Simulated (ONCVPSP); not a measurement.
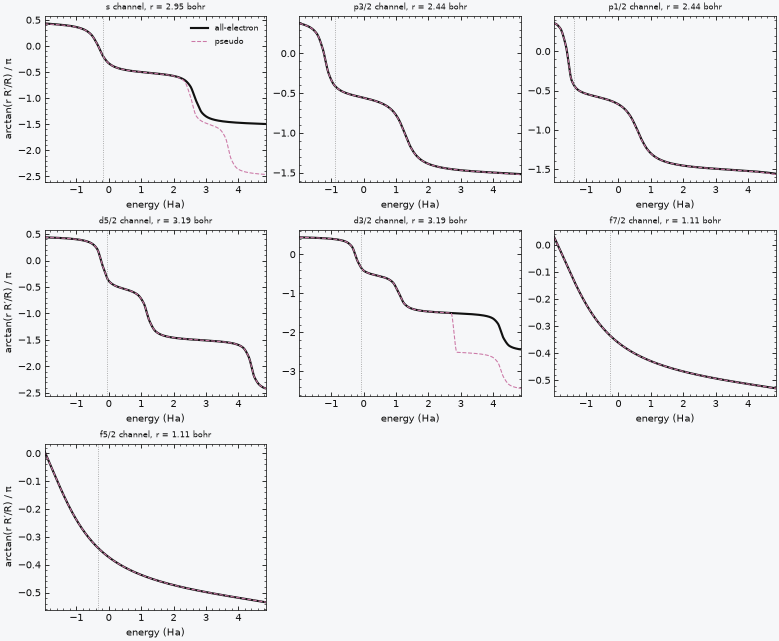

*Unwrapped phase arctan(r R′/R) in units of π against energy, all-electron (solid) and pseudo (dashed); the pseudo phase is matched to the all-electron one at the reference energy. Here R(r) is the radial function. A near-vertical step is a level narrower than the spacing of the points behind the curves. The dotted line marks the reference energy of the channel.*

- Ghost states: Going away from the reference energies, the phases part by more than π/2 in: s at about 3.7 Ha (above its reference energy, pseudo phase lower); d3/2 at about 2.8 Ha (above its reference energy, pseudo phase lower, at the flagged ghost). Such a step is either a state that only one of the two atoms has or an ordinary level shifted in energy. The separate test gives: GHOST(-) flagged for s at -508.1 eV, s at -91.3 eV, p3/2 at -149.0 eV, p1/2 at -79.2 eV; GHOST(+) flagged for d5/2 at 58.3 eV, f7/2 at 262.8 eV, d3/2 at 74.5 eV (flags above 300 eV left out). The bound ghosts lie below the range of the plot.
- Range over which the phases agree within 0.05 rad: s: up to about 2.3 Ha; p3/2: over the whole range drawn; p1/2: over the whole range drawn; d5/2: over the whole range drawn; d3/2: up to about 2.7 Ha; f7/2: over the whole range drawn; f5/2: over the whole range drawn.

Run report: Cf, pseudopotential generation (part 1 of 2)

System: californium (Cf, Z = 98), core [Xe] 4f14 5d10 6s2, reference valence 5f9 6p6 6d1 7s2, valence charge 18.
Method: ONCV potential, PBE, fully relativistic, made with ONCVPSP 4.0.1.

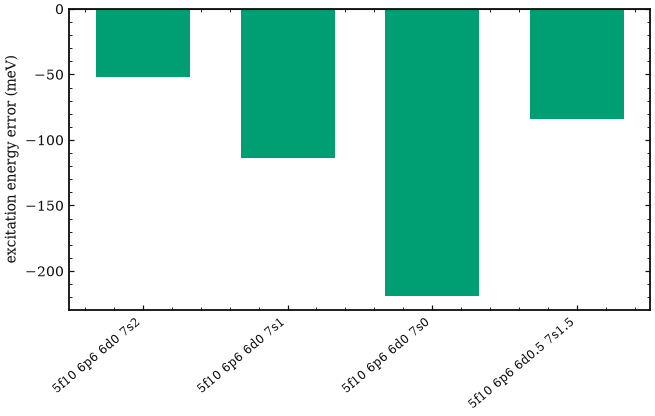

*Errors, all-electron minus pseudo, of the energies of valence configurations relative to the unpolarised reference 5f9 6p6 6d1 7s2.*

- Worst configuration: 5f10 6p6 6d0 7s0 (charge +2): the error is -219 meV on an all-electron energy of +14.27 eV relative to the reference, or 1.5 %.
- Configurations within 10 meV and within 50 meV: 0 and 0 of 4.
- Errors in meV: 5f10 6p6 6d0 7s2: -52; 5f10 6p6 6d0 7s1: -113; 5f10 6p6 6d0 7s0: -219; 5f10 6p6 6d0.5 7s1.5: -84. The potential isn't sound: its ghost test gives GHOST(-) flagged for s at -508.1 eV, s at -91.3 eV, p3/2 at -149.0 eV, p1/2 at -79.2 eV; GHOST(+) flagged for d5/2 at 58.3 eV, f7/2 at 262.8 eV, d3/2 at 74.5 eV (flags above 300 eV left out).

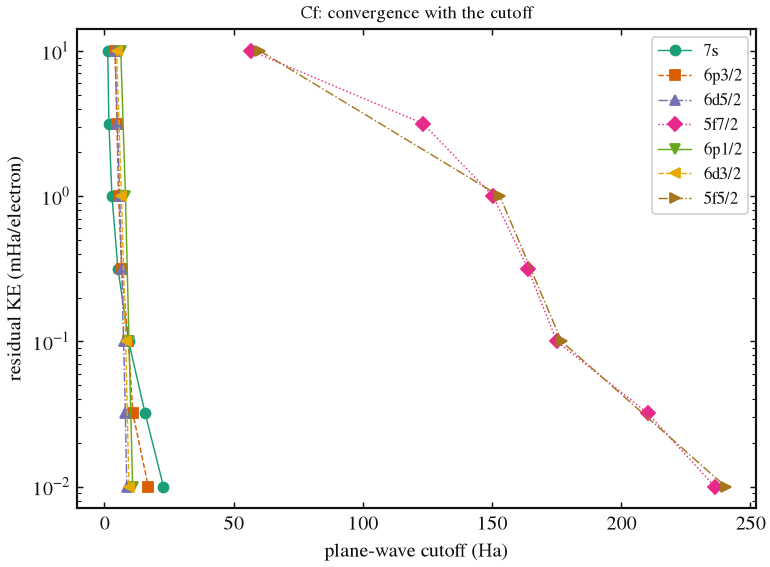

*Residual kinetic energy of the pseudo-waves (the first of each channel, and further valence shells) beyond the plane-wave cutoff, as the generator prints it.*

- Cutoffs for 1 mHa per electron: 5f5/2: 153 Ha; 5f7/2: 150 Ha; 6p1/2: 8.2 Ha; 6d3/2: 6.6 Ha; 6d5/2: 5.9 Ha; 6p3/2: 5.5 Ha; 7s: 2.9 Ha.
- Cutoffs for the occupied states: 153 Ha for 1 mHa and 177 Ha for 0.1 mHa per electron. The first is set by 5f5/2.

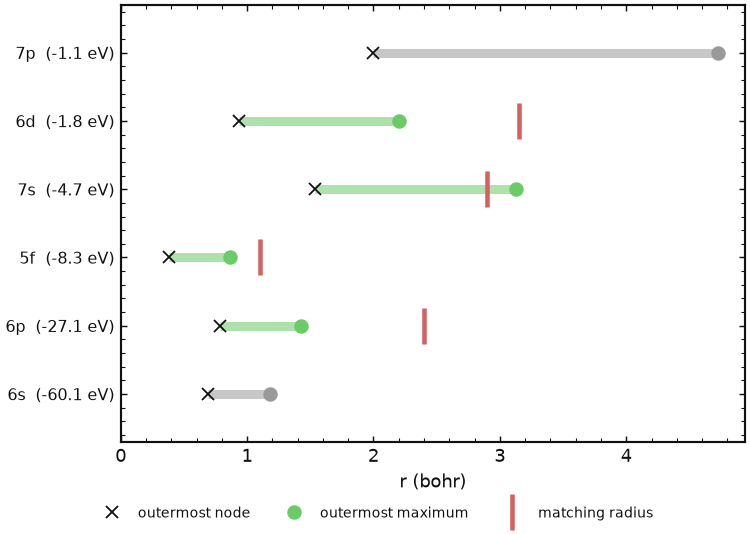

*Outer shells of the all-electron reference atom: each bar runs from the outermost node (or the nucleus) to the outermost maximum of u(r); the tick is the radius chosen for the pseudo-wave. Shells without a tick have no pseudo-wave of their own. Levels, nodes and maxima are from ld1.x, scalar-relativistic.*

- Radii against the shells: 6p: 2.40 bohr, outside the maximum; 5f: 1.10 bohr, outside the maximum; 7s: 2.90 bohr, between node and maximum; 6d: 3.15 bohr, outside the maximum.

These pictures come from the run below.

## The input
```
# ATOM AND REFERENCE CONFIGURATION
# atsym  z   nc   nv     iexc    psfile
  Cf 98.00   14    4        4      upf
#
#   n    l    f
    1    0    2.00
    2    0    2.00
    2    1    6.00
    3    0    2.00
    3    1    6.00
    3    2   10.00
    4    0    2.00
    4    1    6.00
    4    2   10.00
    4    3   14.00
    5    0    2.00
    5    1    6.00
    5    2   10.00
    6    0    2.00
    5    3    9.00
    6    1    6.00
    6    2    1.00
    7    0    2.00
#
# PSEUDOPOTENTIAL AND OPTIMIZATION
# lmax
    3
#
#   l,   rc,      ep,       ncon, nbas, qcut
    0    2.90    0.00    5    9    1.90
    1    2.40    0.00    4    8    4.80
    2    3.15    0.00    5    9    4.90
    3    1.10    0.00    4    7   10.10
#
# LOCAL POTENTIAL
# lloc, lpopt,  rc(5),   dvloc0
    4    5    0.95   -1.00
#
# VANDERBILT-KLEINMAN-BYLANDER PROJECTORs
# l, nproj, debl
    0    2    1.90
    1    2    3.40
    2    3    1.90
    3    2    0.40
#
# MODEL CORE CHARGE
# icmod, fcfact, rcfact
    0    0.00    0.00
#
# LOG DERIVATIVE ANALYSIS
# epsh1, epsh2, depsh
   -2.00    5.00    0.02
#
# OUTPUT GRID
# rlmax, drl
    6.00    0.01
#
# TEST CONFIGURATIONS
# ncnf
    4
# nvcnf
#   n    l    f
    4
    5    3   10.00
    6    1    6.00
    6    2    0.00
    7    0    2.00
#
    4
    5    3   10.00
    6    1    6.00
    6    2    0.00
    7    0    1.00
#
    4
    5    3   10.00
    6    1    6.00
    6    2    0.00
    7    0    0.00
#
    4
    5    3   10.00
    6    1    6.00
    6    2    0.50
    7    0    1.50
#
```

Launched with:
```bash
oncvpspr.x < Cf.dat > Cf.out
```

## Output (extracts)
```
ONCVPSP  (Optimized Norm-Conservinng Vanderbilt PSeudopotential)
relativistic version 4.0.1

#   n    l    f        energy (Ha)
    1    0    2.00    -4.9780144D+03
    2    0    2.00    -9.5277739D+02
    2    1    6.00    -7.2626335D+02    -9.2005300D+02
    3    0    2.00    -2.4537890D+02
    3    1    6.00    -1.8520076D+02    -2.3059974D+02
    3    2   10.00    -1.5375314D+02    -1.6259372D+02
    4    0    2.00    -6.4884883D+01
    4    1    6.00    -4.5911826D+01    -5.8122052D+01
    4    2   10.00    -3.3213548D+01    -3.5400990D+01
    4    3   14.00    -1.8768262D+01    -1.9367768D+01
    5    0    2.00    -1.4912708D+01
    5    1    6.00    -9.0646568D+00    -1.2169512D+01
    5    2   10.00    -4.6276194D+00    -5.0896900D+00
    6    0    2.00    -2.1957277D+00
    5    3    9.00    -2.7078462D-01    -3.3374992D-01
    6    1    6.00    -8.8160180D-01    -1.3789964D+00
    6    2    1.00    -5.8904839D-02    -8.0766394D-02
    7    0    2.00    -1.7280861D-01

Reference configufation results
  iterations    32
  all-electron total energy (Ha)   -3.31089980D+04

Begin loop to  construct optimized pseudo wave functions
and semi-local pseudopoentials for all angular momenta

   Wellstate for l =  0  n =  9 kap= -1
     eigenvalue =   1.7272
     asymptotic potential =   2.2272
     half-point radius =  5.0199

Calculating optimized projector #   1

 for l=   0

    Fraction of norm inside rc  0.282372
    Optimizing pswf for qcut=   1.90 a_B^-1,  ecut=   1.80 Ha
    Residual kinetic energy error=  2.91D-03 Ha

    Energy error per electron        Cutoff
         Ha          eV             Ha
         0.01000     0.27211        1.29
         0.00100     0.02721        2.94
         0.00010     0.00272        9.38
         0.00001     0.00027       22.87

Calculating optimized projector #   2

 for l=   0

    Fraction of norm inside rc  0.163018
    Optimizing pswf for qcut=   1.90 a_B^-1,  ecut=   1.80 Ha
    Residual kinetic energy error=  2.85D-01 Ha

    Energy error per electron        Cutoff
         Ha          eV             Ha
         0.01000     0.27211        6.58
         0.00100     0.02721       28.64
         0.00010     0.00272       34.82
         0.00001     0.00027       38.71

   Wellstate for l =  1  n =  9 kap= -2
     eigenvalue =   2.5184
     asymptotic potential =   3.0184
     half-point radius =  4.6550

Calculating optimized projector #   1

 for l=   1

    Fraction of norm inside rc  0.883689
    Optimizing pswf for qcut=   4.80 a_B^-1,  ecut=  11.52 Ha
    Residual kinetic energy error=  1.79D-05 Ha

    Energy error per electron        Cutoff
         Ha          eV             Ha
         0.01000     0.27211        4.15
         0.00100     0.02721        5.49
         0.00010     0.00272        9.28
         0.00001     0.00027       17.00

Calculating optimized projector #   2

 for l=   1

    Fraction of norm inside rc  0.144871
    Optimizing pswf for qcut=   4.80 a_B^-1,  ecut=  11.52 Ha
    Residual kinetic energy error=  4.11D-04 Ha

    Energy error per electron        Cutoff
         Ha          eV             Ha
         0.01000     0.27211        5.54
         0.00100     0.02721        9.71
         0.00010     0.00272       27.36
         0.00001     0.00027       46.22

   Wellstate for l =  1  n =  9 kap=  1
     eigenvalue =   2.0210

Calculating optimized projector #   1

 for l=   1

    Fraction of norm inside rc  0.960700
    Optimizing pswf for qcut=   4.80 a_B^-1,  ecut=  11.52 Ha
    Residual kinetic energy error=  1.95D-06 Ha

    Energy error per electron        Cutoff
         Ha          eV             Ha
         0.01000     0.27211        6.35
         0.00100     0.02721        8.16
         0.00010     0.00272        9.53
         0.00001     0.00027       10.93

Calculating optimized projector #   2

 for l=   1

    Fraction of norm inside rc  0.164186
    Optimizing pswf for qcut=   4.80 a_B^-1,  ecut=  11.52 Ha
    Residual kinetic energy error=  1.12D-04 Ha

    Energy error per electron        Cutoff
         Ha          eV             Ha
         0.01000     0.27211        6.38
         0.00100     0.02721        7.87
         0.00010     0.00272       13.35
         0.00001     0.00027       44.41

   Wellstate for l =  2  n =  9 kap= -3
     eigenvalue =   1.8411
     asymptotic potential =   2.3411
     half-point radius =  6.1652

   Wellstate for l =  2  n = 10 kap= -3
     eigenvalue =   3.7411
     asymptotic potential =   4.2411
     half-point radius =  5.3527

Calculating optimized projector #   1

 for l=   2

    Fraction of norm inside rc  0.542082
    Optimizing pswf for qcut=   4.90 a_B^-1,  ecut=  12.02 Ha
    Residual kinetic energy error=  3.34D-08 Ha

    Energy error per electron        Cutoff
         Ha          eV             Ha
         0.01000     0.27211        4.13
         0.00100     0.02721        5.93
         0.00010     0.00272        7.42
         0.00001     0.00027        8.66

Calculating optimized projector #   2

 for l=   2

    Fraction of norm inside rc  0.196961
    Optimizing pswf for qcut=   4.90 a_B^-1,  ecut=  12.02 Ha
    Residual kinetic energy error=  1.00D-06 Ha

    Energy error per electron        Cutoff
         Ha          eV             Ha
         0.01000     0.27211        5.46
         0.00100     0.02721        7.14
         0.00010     0.00272        8.43
         0.00001     0.00027        9.37

Calculating optimized projector #   3

 for l=   2

    Fraction of norm inside rc  0.158646
    Optimizing pswf for qcut=   4.90 a_B^-1,  ecut=  12.02 Ha
    Residual kinetic energy error=  1.59D-04 Ha

    Energy error per electron        Cutoff
         Ha          eV             Ha
         0.01000     0.27211        6.71
         0.00100     0.02721        7.74
         0.00010     0.00272       15.18
         0.00001     0.00027       44.01

   Wellstate for l =  2  n =  9 kap=  2
     eigenvalue =   1.8192

   Wellstate for l =  2  n = 10 kap=  2
     eigenvalue =   3.7220

Calculating optimized projector #   1

 for l=   2

    Fraction of norm inside rc  0.624638
    Optimizing pswf for qcut=   4.90 a_B^-1,  ecut=  12.02 Ha
    Residual kinetic energy error=  2.93D-08 Ha

    Energy error per electron        Cutoff
         Ha          eV             Ha
         0.01000     0.27211        4.71
         0.00100     0.02721        6.60
         0.00010     0.00272        8.24
         0.00001     0.00027        9.51

Calculating optimized projector #   2

 for l=   2

    Fraction of norm inside rc  0.202960
    Optimizing pswf for qcut=   4.90 a_B^-1,  ecut=  12.02 Ha
    Residual kinetic energy error=  1.57D-07 Ha

    Energy error per electron        Cutoff
         Ha          eV             Ha
         0.01000     0.27211        5.99
         0.00100     0.02721        7.78
         0.00010     0.00272        9.02
         0.00001     0.00027       10.18

Calculating optimized projector #   3

 for l=   2

    Fraction of norm inside rc  0.163563
    Optimizing pswf for qcut=   4.90 a_B^-1,  ecut=  12.02 Ha
    Residual kinetic energy error=  1.17D-04 Ha

    Energy error per electron        Cutoff
         Ha          eV             Ha
         0.01000     0.27211        7.10
         0.00100     0.02721        9.14
         0.00010     0.00272       13.22
         0.00001     0.00027       42.84

   Wellstate for l =  3  n =  6 kap= -4
     eigenvalue =   0.1292
     asymptotic potential =   0.6292
     half-point radius = 18.4273

Calculating optimized projector #   1

 for l=   3

    Fraction of norm inside rc  0.534341
    Optimizing pswf for qcut=  10.09 a_B^-1,  ecut=  50.91 Ha
    Residual kinetic energy error=  1.89D-02 Ha

    Energy error per electron        Cutoff
         Ha          eV             Ha
         0.01000     0.27211       56.76
         0.00100     0.02721      150.41
         0.00010     0.00272      175.07
         0.00001     0.00027      236.16

Calculating optimized projector #   2

 for l=   3

    Fraction of norm inside rc  0.001682
    Optimizing pswf for qcut=  10.09 a_B^-1,  ecut=  50.91 Ha
    Residual kinetic energy error=  6.05D-05 Ha

    Energy error per electron        Cutoff
         Ha          eV             Ha
         0.01000     0.27211       15.87
         0.00100     0.02721       34.66
         0.00010     0.00272       48.39
         0.00001     0.00027       80.28

   Wellstate for l =  3  n =  6 kap=  3
     eigenvalue =   0.0663

Calculating optimized projector #   1

 for l=   3

    Fraction of norm inside rc  0.561179
    Optimizing pswf for qcut=  10.09 a_B^-1,  ecut=  50.91 Ha
    Residual kinetic energy error=  2.24D-02 Ha

    Energy error per electron        Cutoff
         Ha          eV             Ha
         0.01000     0.27211       60.24
         0.00100     0.02721      153.02
         0.00010     0.00272      176.91
         0.00001     0.00027      240.37

Calculating optimized projector #   2

 for l=   3

    Fraction of norm inside rc  0.001347
    Optimizing pswf for qcut=  10.09 a_B^-1,  ecut=  50.91 Ha
    Residual kinetic energy error=  5.67D-05 Ha

    Energy error per electron        Cutoff
         Ha          eV             Ha
         0.01000     0.27211       14.15
         0.00100     0.02721       33.95
         0.00010     0.00272       48.04
         0.00001     0.00027       77.55

Construct Vanderbilt / Kleinmman-Bylander projectors

B matrix Hermiticity error, ll=  0  kap= -1
   1   2   -1.0093D-04

  Orthonormal projector coefficients  1.5378E+01  1.4034E+00

B matrix Hermiticity error, ll=  1  kap= -2
   1   2    3.4341D-04

  Orthonormal projector coefficients  1.5369E+01  1.2174E+00

B matrix Hermiticity error, ll=  1  kap=  1
   1   2    4.8126D-04

  Orthonormal projector coefficients  1.6448E+01  1.3977E+00

B matrix Hermiticity error, ll=  2  kap= -3
   1   2    7.8031D-05
   1   3   -1.3854D-04
   2   3    1.2046D-04

  Orthonormal projector coefficients  1.0987E+01  1.2392E+00  1.2467E-01

B matrix Hermiticity error, ll=  2  kap=  2
   1   2    8.8218D-05
   1   3   -1.6271D-04
   2   3    1.2217D-04

  Orthonormal projector coefficients  1.1236E+01  1.2195E+00  1.0987E-01

B matrix Hermiticity error, ll=  3  kap= -4
   1   2    1.1658D-05

  Orthonormal projector coefficients -1.2011E+02  1.6100E+01

B matrix Hermiticity error, ll=  3  kap=  3
   1   2    1.2558D-05

  Orthonormal projector coefficients -1.1360E+02  4.3104E+01

 Orthonormal scalar projector coefficients, l =  1
  1.5644E+01  1.2995E+00  6.2066E-02  5.3498E-04

 Orthonormal spin-orbit projector coefficients, l =  1
 -2.1214E+00  1.0870E+00  2.0098E-01 -5.8262E-03

 Orthonormal scalar projector coefficients, l =  2
  1.1081E+01  1.2311E+00  1.1866E-01  5.8760E-03  1.8894E-04  9.0022E-06

 Orthonormal spin-orbit projector coefficients, l =  2
 -2.7357E-01  1.3377E-01  4.9738E-02  7.2462E-03 -3.1409E-03 -1.1571E-04

 Orthonormal scalar projector coefficients, l =  3
 -1.1729E+02  2.7580E+01  6.6820E-02 -1.1137E-02

 Orthonormal spin-orbit projector coefficients, l =  3
 -7.9920E+00 -1.9193E+00  2.7174E-01  6.4168E-02

Pseudoatom total energy  -98.323185

Diagnostic tests using Vanderbilt-Kleinman-Bylander pseudopotentials
  relativistic with J = L +/- 1/2 projectors

   l  kap   rcore       rmatch      e in        delta e    norm test   slope test

   0  -1   2.9165485   3.0051012  -0.1728086  -0.0000002   1.0000200   1.0000081
   0  -1   2.9165485   3.0051012   1.7271914   0.0000092   1.0002396   1.0002396

   1  -2   2.4084289   2.4815540  -0.8816018  -0.0000006   1.0000984   1.0001036
   1   1   2.4084289   2.4815540  -1.3789964   0.0000020   1.0001980   1.0001929
   1  -2   2.4084289   2.4815540   2.5183982   0.0000287   1.0001873   1.0001873
   1   1   2.4084289   2.4815540   2.4038841   0.0000110   1.0001651   1.0001651

   2  -3   3.1524119   3.2481259  -0.0589048  -0.0000002   1.0000233   1.0000311
   2   2   3.1524119   3.2481259  -0.0807664   0.0000005   1.0000297   1.0000249
   2  -3   3.1524119   3.2481259   1.8410952   0.0000081   1.0000826   1.0000826
   2   2   3.1524119   3.2481259   1.8219940   0.0000098   1.0001144   1.0001144
   2  -3   3.1524119   3.2481259   3.7410952   0.0000425   1.0002008   1.0002008
   2   2   3.1524119   3.2481259   3.7170449   0.0000508   1.0001700   1.0001700

   3  -4   1.1000143   1.1334132  -0.2707846  -0.0000475   1.0002532   1.0002530
   3   3   1.1000143   1.1334132  -0.3337499   0.0001374   1.0003014   1.0000641
   3  -4   1.1000143   1.1334132   0.1292154  -0.0000578   1.0005066   1.0005066
   3   3   1.1000143   1.1334132   0.1290267   0.0000001   1.0005102   1.0005102

Diagnostic tests using Vanderbilt-Kleinman-Bylander pseudopotentials
  relativistic with scalar and spin-orbit non-local projectors

   l  kap   rcore       rmatch      e in        delta e    norm test   slope test
```

(Continued in part 2.) Outcome of the run: generated, with a ghost state.

The ONCVPSP run behind this took 11 s (wall time) on one thread (processor not recorded).
